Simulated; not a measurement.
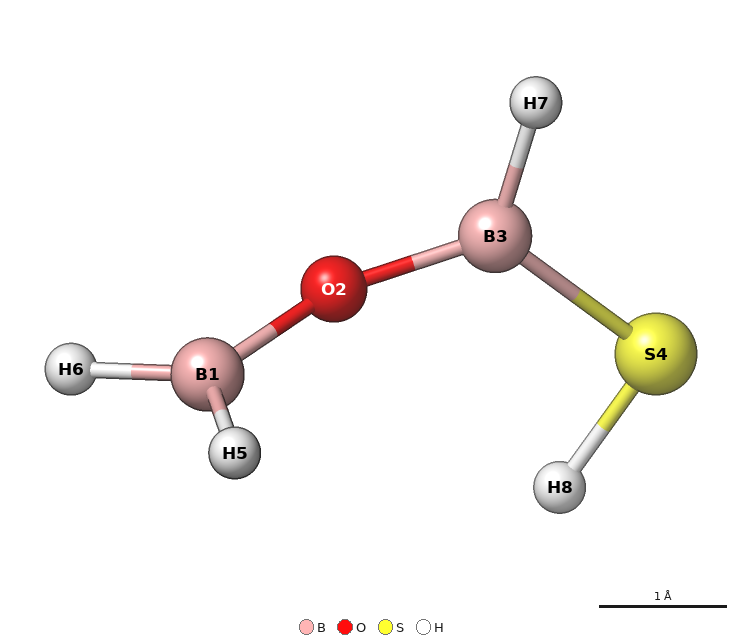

Orthographic view with a scale bar. The geometry was computed by an optimisation with PBE0-D4/def2-TZVP. No frequency run is at hand to confirm it as a minimum.

Give an XYZ file in the frame of the picture: x to the right, y up, z towards the viewer, origin at the mean of the atomic positions.

```xyz
8
B2H4OS
B   -1.42  -0.33   0.55
O   -0.42   0.35  -0.03
B    0.86   0.77  -0.13
S    2.13  -0.16  -0.99
H   -1.20  -0.95   1.55
H   -2.50  -0.28   0.03
H    1.18   1.82   0.33
H    1.37  -1.22  -1.33
```

Cost: the PBE0-D4/def2-TZVP relaxation behind this (8 atoms in its input) needed 75 s (wall time) on 2 threads of Arm Neoverse N1. The host was shared with other jobs. The program was a development build.
